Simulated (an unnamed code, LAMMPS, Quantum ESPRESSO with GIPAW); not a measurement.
# Si5Ba5O15: from melt to NMR spectrum, part 2 of 3

LAMMPS, the unnamed code and Quantum ESPRESSO with GIPAW; PBE.

So far: Melt and quench; DFT relaxation.

### Step 3. Field gradients

Nuclei with spin above ½ feel the field gradient, which sets the width and offset of their lines. It is a ground-state property, so one SCF run gives it.

This step: DFT, PBE, plane waves, PAW, scalar-relativistic, field gradients; PAW set soft_1, on the relaxed atoms.

File input.yaml:

```yaml
crystal:
  lattice:
    - [7.53649269, -0.18003283, -0.05205315]
    - [-0.18003283, 7.63619158, -0.34823595]
    - [-0.05205315, -0.34823595, 7.27774946]
  atoms:
    - { symbol: Si, position: [0.46873537, 0.08613288, 0.27096243] }
    - { symbol: Si, position: [0.01434859, 0.6132703, 0.54784195] }
[... 17 atom lines left out ...]
    - { symbol: O, position: [0.0326491, 0.53224475, 0.75707775] }
    - { symbol: O, position: [0.8757149, 0.83680002, 0.03106892] }
    - { symbol: O, position: [0.57256936, 0.2563195, 0.17203599] }
    - { symbol: O, position: [0.80124162, 0.59670674, 0.5022395] }
    - { symbol: O, position: [0.61347143, 0.59488626, 0.13138066] }
    - { symbol: O, position: [0.71858261, 0.36397655, 0.85128228] }
  symmetry: { detect: false }
kpoints:
  mp_grid: { grid: [2, 2, 2] }
scf:
  occupations: { method: fixed }
hamiltonian:
  xc: pbe
  pseudopotentials: { kind: paw, frozen_core: stored, paw: { folder: soft_1 } }
output:
  forces: true
  stress: true
  efg: { quadrupole_moments_barn: { Ba: 0.236, O: -0.02558 } }
  write_density: true
  write_potential: true
  elf: true
  volumetric_format: npy
```

On the command line:

```sh
$ dft run input.yaml --threads 4 --pin off --max-ram 14336MiB --backend cpu --events-out ev --progress --plain --runs-dir out
```

What it wrote:

```text
[... set-up, SCF cycles and energies left out ...]
--- PAW observables at the nuclei: V_zz in 10²¹ V/m², potentials from the cell's mean, atoms counted from 1 ---
  atom   1  Si V_zz =    -3.624695   η = 0.8076   by run symmetry: not_imposed
            electrostatic potential = -1358.379817 V   contact ρ = none
  atom   2  Si V_zz =    +3.360897   η = 0.2518   by run symmetry: not_imposed
            electrostatic potential = -1359.521192 V   contact ρ = none
  atom   3  Si V_zz =    -3.704000   η = 0.5371   by run symmetry: not_imposed
            electrostatic potential = -1358.641584 V   contact ρ = none
  atom   4  Si V_zz =    -2.596938   η = 0.1783   by run symmetry: not_imposed
            electrostatic potential = -1358.090958 V   contact ρ = none
  atom   5  Si V_zz =    -2.780366   η = 0.5805   by run symmetry: not_imposed
            electrostatic potential = -1358.922309 V   contact ρ = none
  atom   6  Ba V_zz =   -13.513206   η = 0.6809   by run symmetry: not_imposed   C_q = -77.1125 MHz
            electrostatic potential = -9622.977688 V   contact ρ = none
  atom   7  Ba V_zz =   +10.045690   η = 0.5067   by run symmetry: not_imposed   C_q = +57.3253 MHz
            electrostatic potential = -9623.061913 V   contact ρ = none
  atom   8  Ba V_zz =   -12.968380   η = 0.4855   by run symmetry: not_imposed   C_q = -74.0035 MHz
            electrostatic potential = -9622.674806 V   contact ρ = none
  atom   9  Ba V_zz =    +7.823238   η = 0.7755   by run symmetry: not_imposed   C_q = +44.6430 MHz
            electrostatic potential = -9622.790768 V   contact ρ = none
  atom  10  Ba V_zz =   -16.297816   η = 0.4192   by run symmetry: not_imposed   C_q = -93.0027 MHz
            electrostatic potential = -9622.934936 V   contact ρ = none
  atom  11  O  V_zz =    +3.761414   η = 0.2403   by run symmetry: not_imposed   C_q = -2.3265 MHz
            electrostatic potential = -623.938214 V   contact ρ = none
  atom  12  O  V_zz =    +4.830959   η = 0.2175   by run symmetry: not_imposed   C_q = -2.9881 MHz
            electrostatic potential = -623.227396 V   contact ρ = none
  atom  13  O  V_zz =    +4.861740   η = 0.1597   by run symmetry: not_imposed   C_q = -3.0071 MHz
            electrostatic potential = -623.670128 V   contact ρ = none
  atom  14  O  V_zz =    +4.346243   η = 0.3693   by run symmetry: not_imposed   C_q = -2.6882 MHz
            electrostatic potential = -623.575595 V   contact ρ = none
  atom  15  O  V_zz =    +5.192730   η = 0.1234   by run symmetry: not_imposed   C_q = -3.2118 MHz
            electrostatic potential = -623.357880 V   contact ρ = none
  atom  16  O  V_zz =    +5.085928   η = 0.2256   by run symmetry: not_imposed   C_q = -3.1458 MHz
            electrostatic potential = -623.415681 V   contact ρ = none
  atom  17  O  V_zz =    +7.128423   η = 0.5729   by run symmetry: not_imposed   C_q = -4.4091 MHz
            electrostatic potential = -622.143289 V   contact ρ = none
  atom  18  O  V_zz =    +3.877872   η = 0.7302   by run symmetry: not_imposed   C_q = -2.3985 MHz
            electrostatic potential = -623.760337 V   contact ρ = none
  atom  19  O  V_zz =    +4.184694   η = 0.2685   by run symmetry: not_imposed   C_q = -2.5883 MHz
            electrostatic potential = -623.420805 V   contact ρ = none
  atom  20  O  V_zz =    +7.483500   η = 0.6654   by run symmetry: not_imposed   C_q = -4.6287 MHz
            electrostatic potential = -622.697425 V   contact ρ = none
  atom  21  O  V_zz =    +4.781707   η = 0.3524   by run symmetry: not_imposed   C_q = -2.9576 MHz
            electrostatic potential = -623.687178 V   contact ρ = none
  atom  22  O  V_zz =    +9.610220   η = 0.0622   by run symmetry: not_imposed   C_q = -5.9441 MHz
            electrostatic potential = -621.877434 V   contact ρ = none
  atom  23  O  V_zz =    +4.702452   η = 0.3692   by run symmetry: not_imposed   C_q = -2.9086 MHz
            electrostatic potential = -624.064248 V   contact ρ = none
  atom  24  O  V_zz =    +8.617951   η = 0.4428   by run symmetry: not_imposed   C_q = -5.3304 MHz
            electrostatic potential = -622.259950 V   contact ρ = none
  atom  25  O  V_zz =    +8.583719   η = 0.1036   by run symmetry: not_imposed   C_q = -5.3092 MHz
            electrostatic potential = -622.109628 V   contact ρ = none
--- Band table (eV; the first three rows and the last of 8) ---
[...]
```

It took 13 s on 4 threads of Arm Neoverse V1, shared host; peak memory 1.3 GiB; 50 s of CPU time.

The largest coupling is 93.0 MHz, on Ba10 (Ba[7]).

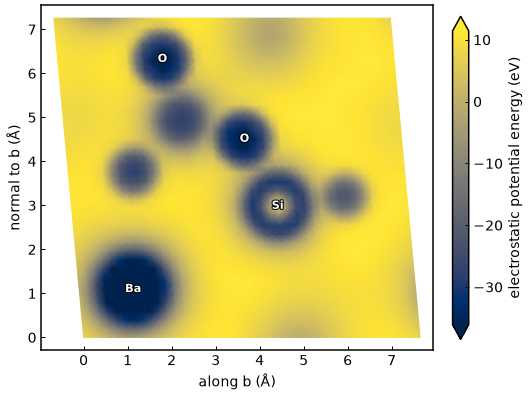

Electrostatic potential energy in the bc plane at fractional x = 0.014, with atoms of Si and Ba and O within 0.2 Å of it. With pseudopotentials it is smooth inside the atoms' cores, unlike the true potential. The map starts off the cell's origin, so that atoms lie inside it.

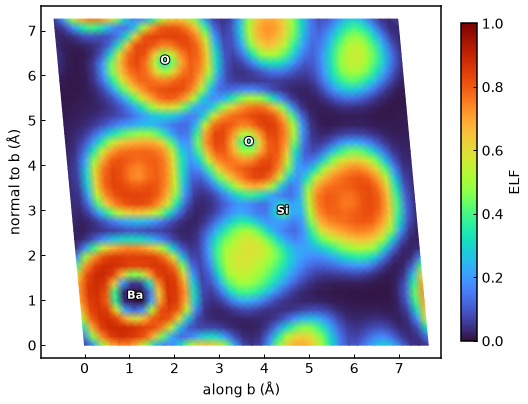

ELF in the bc plane at fractional x = 0.014, with atoms of Si and Ba and O within 0.2 Å of it. It is the smooth field of the valence electrons, not physical close to the nuclei. The map starts off the cell's origin, so that atoms lie inside it.

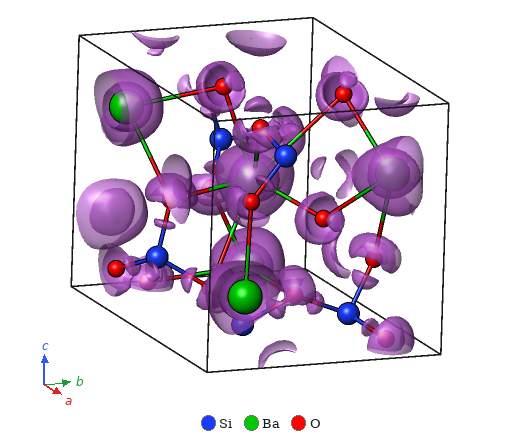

Surface of ELF = 0.82.

### Step 4. The SCF step for GIPAW

gipaw.x reads the ground state of pw.x, so the SCF is repeated there with files that carry the core reconstruction and a tight threshold.

A patched development version of Quantum ESPRESSO. The PAW files were made with ld1.x from the pslibrary 1.0.0 recipes, with GIPAW reconstruction switched on.

File scf.in:

```
&control
  calculation = 'scf'
  prefix = 'x'
  outdir = './tmp/'
  pseudo_dir = './'
/
&system
  ibrav = 0
  nat = 25
  ntyp = 3
  ecutwfc = 50
  ecutrho = 330
  nbnd = 80
  nosym = .true.
/
&electrons
  conv_thr = 1.0d-09
  mixing_beta = 0.7
  electron_maxstep = 100
/
ATOMIC_SPECIES
  Si 28.085 Si.pbe-n-kjpaw_psl.1.0.0-gipaw.UPF
  Ba 137.327 Ba.pbe-spn-kjpaw_psl.1.0.0-gipaw.UPF
  O 15.999 O.pbe-n-kjpaw_psl.1.0.0-gipaw.UPF
CELL_PARAMETERS angstrom
  7.53649269 -0.18003283 -0.05205315
  -0.18003283 7.63619158 -0.34823595
  -0.05205315 -0.34823595 7.27774946
ATOMIC_POSITIONS crystal
  Si 0.46873537 0.08613288 0.27096243
  Si 0.01434859 0.61327030 0.54784195
  Si 0.66709284 0.79576525 0.06367679
  Si 0.56997698 0.40158280 1.01474207
  Si 0.93600058 0.34646242 0.81524762
  Ba 0.25693739 0.06034453 0.79970376
  Ba 0.74535400 0.92006192 0.63725900
  Ba 0.48357426 0.48010107 0.56335336
  Ba 0.17178274 0.64841384 0.09130936
  Ba 0.99034673 0.15897693 0.28645655
  O 0.08135037 0.82056548 0.57928231
  O 0.45731291 0.14335683 0.49097397
  O 0.14302664 0.50064814 0.40454095
  O 0.38666151 0.39729174 0.90062712
  O 0.28398094 1.02164984 0.16640058
  O 0.53459773 0.82431921 0.89020266
  O 0.61612488 0.92844612 0.25401400
  O 0.02798267 0.31076503 0.00712799
  O 0.95949684 0.19131485 0.65200042
  O 0.03264910 0.53224475 0.75707775
  O 0.87571490 0.83680002 0.03106892
  O 0.57256936 0.25631950 0.17203599
  O 0.80124162 0.59670674 0.50223950
  O 0.61347143 0.59488626 0.13138066
  O 0.71858261 0.36397655 0.85128228
K_POINTS automatic
  2 2 2 1 1 1
```

On the command line:

```sh
$ mpirun -np 4 pw.x -nk 2 -in scf.in > scf.out
```

What it wrote:

```text
[...]
as large as its charge; the limit is 4.5
     Functions over the limit replaced by smooth ones with the moment of the charge, as mend_augmentation asks: 4
     This moves results (see INPUT_PW). Waves and levels in the save fit builds from 8.0dev_s219 on

     bravais-lattice index     =            0
     lattice parameter (alat)  =      14.2463  a.u.
     unit-cell volume          =    2818.4971 (a.u.)^3
     number of atoms/cell      =           25
     number of atomic types    =            3
     number of electrons       =       160.00
     number of Kohn-Sham states=           80
     kinetic-energy cutoff     =      50.0000  Ry
     charge density cutoff     =     330.0000  Ry
     scf convergence threshold =      1.0E-09
     mixing beta               =       0.7000
     number of iterations used =            8  plain     mixing
     Exchange-correlation= SLA-PW-PBX-PBC
                           (   1   4   3   4   0   0   0)
[...]
Si                4.00    28.08500     Si( 1.00)
     Ba               10.00   137.32700     Ba( 1.00)
     O                 6.00    15.99900     O ( 1.00)

     No symmetry found
[...]
number of k points=     4
[...]
Dense  grid:   285227 G-vectors     FFT dimensions: (  90,  90,  80)

     Smooth grid:   134601 G-vectors     FFT dimensions: (  72,  72,  64)

     Check: negative core charge=   -0.000003

     Initial potential from superposition of free atoms

     starting charge     159.9122, renormalised to     160.0000
     Starting wfcs are  105 randomized atomic wfcs

     Self-consistent Calculation

     iteration #  1     ecut=    50.00 Ry     beta= 0.70
     Davidson diagonalization with overlap
     ethr =  1.00E-02,  avg # of iterations =  2.0

     total energy              =   -3036.14985712 Ry
     estimated scf accuracy    <       9.34532801 Ry

     iteration #  2     ecut=    50.00 Ry     beta= 0.70
     Davidson diagonalization with overlap
     ethr =  5.84E-03,  avg # of iterations =  6.0

     total energy              =   -3040.66847680 Ry
     estimated scf accuracy    <      12.66784264 Ry

     iteration #  3     ecut=    50.00 Ry     beta= 0.70
     Davidson diagonalization with overlap
     ethr =  5.84E-03,  avg # of iterations =  2.0

     total energy              =   -3039.91846425 Ry
     estimated scf accuracy    <       3.15620049 Ry

     iteration #  4     ecut=    50.00 Ry     beta= 0.70
     Davidson diagonalization with overlap
     ethr =  1.97E-03,  avg # of iterations =  7.5

     total energy              =   -3042.44203513 Ry
     estimated scf accuracy    <       2.90107295 Ry

     iteration #  5     ecut=    50.00 Ry     beta= 0.70
     Davidson diagonalization with overlap
     ethr =  1.81E-03,  avg # of iterations =  1.0

     total energy              =   -3041.99240650 Ry
     estimated scf accuracy    <       1.12204219 Ry

     iteration #  6     ecut=    50.00 Ry     beta= 0.70
     Davidson diagonalization with overlap
     ethr =  7.01E-04,  avg # of iterations =  4.2

     total energy              =   -3042.67372038 Ry
     estimated scf accuracy    <       0.31052917 Ry

[...]
total energy              =   -3042.62163205 Ry
[...]
iteration # 27     ecut=    50.00 Ry     beta= 0.70
     Davidson diagonalization with overlap
     ethr =  5.00E-12,  avg # of iterations =  3.8

     total energy              =   -3042.62163205 Ry
     estimated scf accuracy    <          8.3E-09 Ry

     iteration # 28     ecut=    50.00 Ry     beta= 0.70
     Davidson diagonalization with overlap
     ethr =  5.00E-12,  avg # of iterations =  2.0

     total energy              =   -3042.62163204 Ry
     estimated scf accuracy    <          5.6E-09 Ry

     iteration # 29     ecut=    50.00 Ry     beta= 0.70
     Davidson diagonalization with overlap
     ethr =  3.53E-12,  avg # of iterations =  4.0

     End of self-consistent calculation
     [one-electron energies left out]

!    total energy              =   -3042.62163204 Ry
     total all-electron energy =    -86517.519156 Ry
     estimated scf accuracy    <          5.0E-10 Ry

     The total energy is the sum of the following terms:
     one-electron contribution =    -249.00116722 Ry
     hartree contribution      =     222.29868885 Ry
     xc contribution           =    -246.67487675 Ry
     ewald contribution        =    -572.96098574 Ry
     one-center paw contrib.   =   -2196.28329118 Ry

     convergence has been achieved in  29 iterations
[...]
JOB DONE.
```

(Continued in part 3 of 3.)

[Banner, clock, file and message-heading lines were taken out of the pw.x and gipaw.x logs.]

[Logs are printed without paths, hosts, clocks, repeated set-up lines and the standing remarks that a program may print on its own settings, such as how far it seeks lower states.]

[Hosts, paths, dates, database ids (printed as entryN), source tags and the programs' standing remarks are cut or masked in the printed files.]

[Where a shifted k mesh is named, it is that of the shielding runs; field gradients and relaxations by the unnamed code can have run on the unshifted mesh.]

[This study's Quantum ESPRESSO runs used a patched development version (8.0dev).]
